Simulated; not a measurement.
# C3H5Al: the cost of one run

Computed with an electronic-structure code, driven from Python. Level of theory: PBE0/6-31G*.

### 1 Starting point

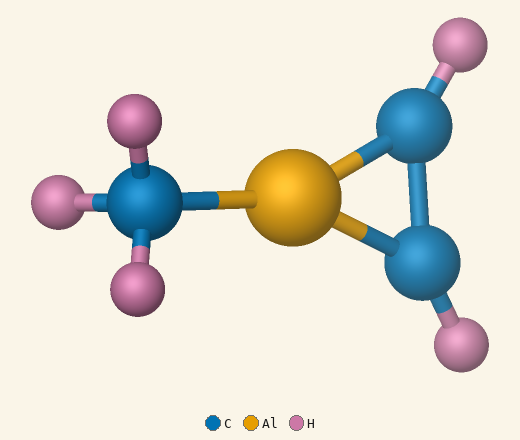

The structure that the script starts from, seen from a chosen angle (carbon blue, aluminium amber, hydrogen pink).

No structure file is read: the coordinates are typed or built in the script.

### 2 The script

File c3h5al_energy.py:

```python
'''Single point of C3H5Al.'''

from pathlib import Path

import dft as az

GEOMETRY = '''
C    -0.56480    1.33820   -1.05680
Al    0.08310   -0.11410    0.04430
C     0.26010   -1.83430    0.56610
C     0.95940   -0.87520    1.47860
H    -0.67470    1.04940   -2.14460
H    -1.62250    1.68640   -0.70990
H     0.09670    2.25590   -0.98600
H     0.11880   -2.85710    0.34460
H     1.43250   -0.69530    2.44660
'''


def main() -> None:
    geometry = az.Crystal.molecule()
    for line in GEOMETRY.strip().splitlines():
        symbol, *xyz = line.split()
        geometry = geometry.atom(symbol, [float(v) for v in xyz])

    base = (
        geometry.calculation()
        .basis(gaussian='6-31G*')
        .functional('PBE0')
        .orbitals()
    )
    print(base.to_yaml())
    outcome = base.run(threads=1, runs_dir='out')
    r = outcome.report

    for key in ('converged', 'free_energy_ev', 'reference_energy_ev', 'n_frozen', 'n_occupied', 'n_virtual'):
        print(f'{key:22s} {r[key]}')

    state = r['mean_field']['state']
    print(f'mean field: {state["energy"]["hartree"]:.7f} Ha, <S^2> = {abs(state["spin_squared"]):.4f}, stability: {state.get("stability", {}).get("kind")}')

    lines = Path(r['orbitals_path']).read_text().splitlines()
    field_of = lambda key: [line.split('=')[1].strip() for line in lines if line.startswith(key)]
    orbitals = [(27.211386 * float(e), s, float(n)) for e, s, n in zip(field_of('Ene='), field_of('Spin='), field_of('Occup='))]
    homo = max(e for e, _, n in orbitals if n > 0.5)
    lumo = min(e for e, _, n in orbitals if n < 0.5)
    for e, spin, n in sorted(orbitals):
        if homo - 10 < e < lumo + 5:
            print(f'{spin:6s} {e:10.3f} eV  occupation {n:.0f}')


if __name__ == '__main__':
    main()
```

### 3 Running it

Run with:

```console
$ python c3h5al_energy.py
```

**Question.** How long does this script take on 1 thread of Arm Neoverse V1, shared host, and how much memory does it need?

About 2.5 s, with a peak of 0.19 GiB.
